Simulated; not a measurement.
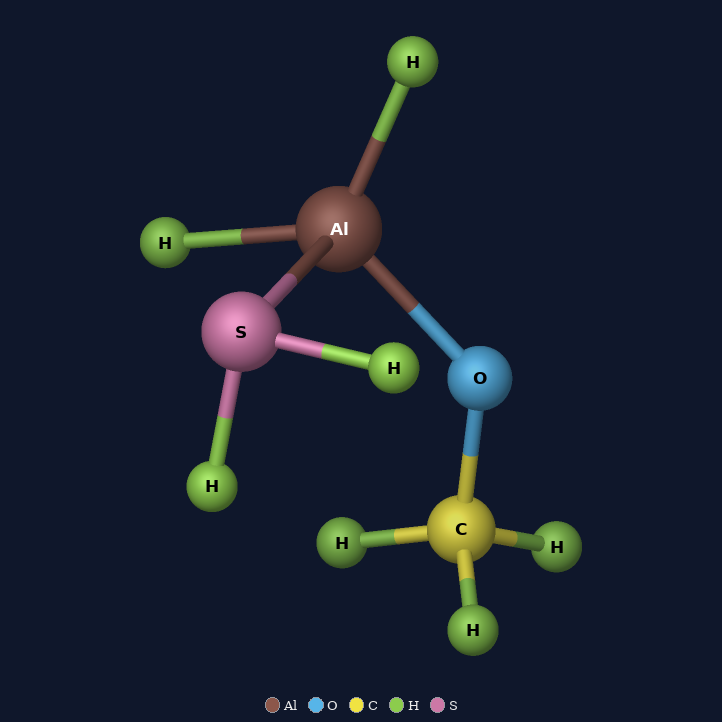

Ball-and-stick drawing of a structure. Every bond is drawn as one stick, whatever its order.

The computed structure is the end point of a PBE0-D4/def2-TZVP optimisation.

Count the atoms of each element.

CH7AlOS, 11 atoms: 1 carbon, 7 hydrogen, 1 aluminium, 1 oxygen and 1 sulfur.

Count the bonded pairs by element.

3 C–H, 2 Al–H, 2 S–H, 1 Al–O, 1 C–O, 1 Al–S. Sticks follow a distance rule.

What is the point group of this geometry?

C1.

More results for the same structure follow; atom numbers are the same in all pictures, views and colours differ.

**Shape**

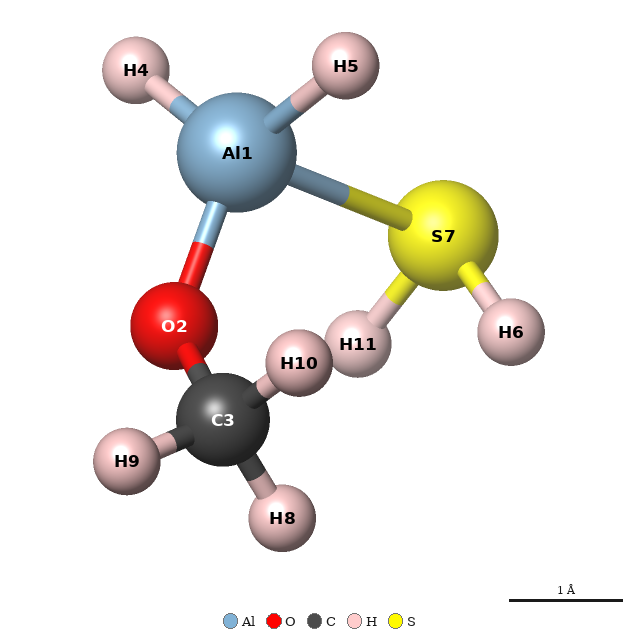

Atoms carry their numbers in the input.

Give these bond angles: O2–Al1–H4, O2–Al1–H5, O2–Al1–S7, H4–Al1–S7, H5–Al1–S7, Al1–O2–C3, O2–C3–H8, O2–C3–H9, O2–C3–H10, Al1–S7–H6, Al1–S7–H11.

```csv
angle,degrees
O2–Al1–H4,115.2
O2–Al1–H5,117.2
O2–Al1–S7,98.9
H4–Al1–S7,95.5
H5–Al1–S7,96.3
Al1–O2–C3,130.4
O2–C3–H8,111.1
O2–C3–H9,110.4
O2–C3–H10,112.9
Al1–S7–H6,95.9
Al1–S7–H11,93.6
```

**Vibrations**

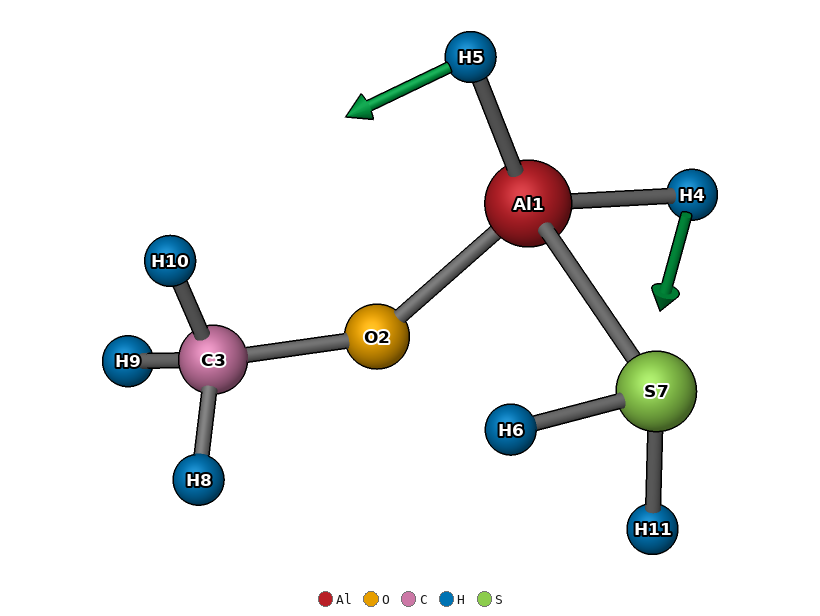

The arrows show one normal mode. Harmonic vibrations computed with RKS PBE0-D4/def2-TZVP at a stationary point of the same level.

What kind of motion is it?

Mostly H–Al–H bending.

Estimate its harmonic wavenumber.

768 cm⁻¹; it is mode 13 of 27 counted from the lowest.

**Dipole moment**

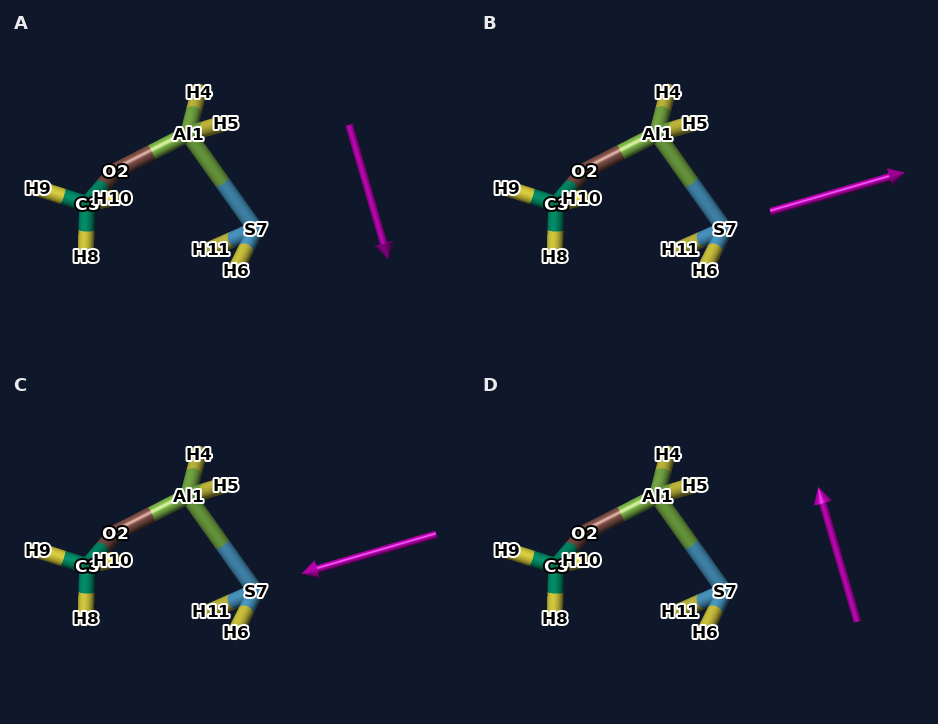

The same molecule four times, each with an arrow. Method: RKS PBE0-D4/def2-TZVP.

Which arrow points along the dipole moment, from the negative to the positive end?

A. The dipole moment is 3.51 D; it points from the side of H4 to the side of H6 (the outermost atoms at the two ends).

**Charges**

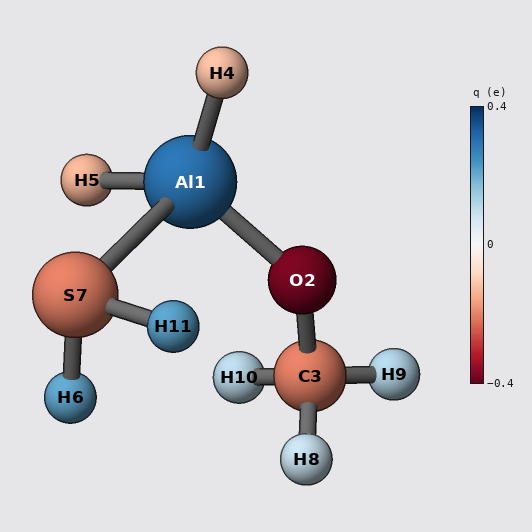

Atoms are coloured by their Mulliken charges. Properties computed with RKS PBE0-D4/def2-TZVP.

Which atom carries the highest charge (most positive or least negative)?

Al1 (0.29 e).

And the lowest?

O2 (−0.38 e).

Give the Mulliken charges atom by atom.

```json
{"atom": "Al1", "value (e)": "0.29"}
{"atom": "O2", "value (e)": "−0.38"}
{"atom": "C3", "value (e)": "−0.20"}
{"atom": "H4", "value (e)": "−0.12"}
{"atom": "H5", "value (e)": "−0.13"}
{"atom": "H6", "value (e)": "0.21"}
{"atom": "S7", "value (e)": "−0.20"}
{"atom": "H8", "value (e)": "0.09"}
{"atom": "H9", "value (e)": "0.12"}
{"atom": "H10", "value (e)": "0.11"}
{"atom": "H11", "value (e)": "0.21"}
```

Mulliken values depend strongly on the basis set and can even reverse the polarity of a bond.

Wall-clock times with 11 atoms in the input: PBE0-D4/def2-TZVP, 43 s; PBE0-D4/def2-TZVP vibrational analysis, 62 s. They ran on 4 threads (processor not recorded). This isn't a like-for-like benchmark. The program was a development build.
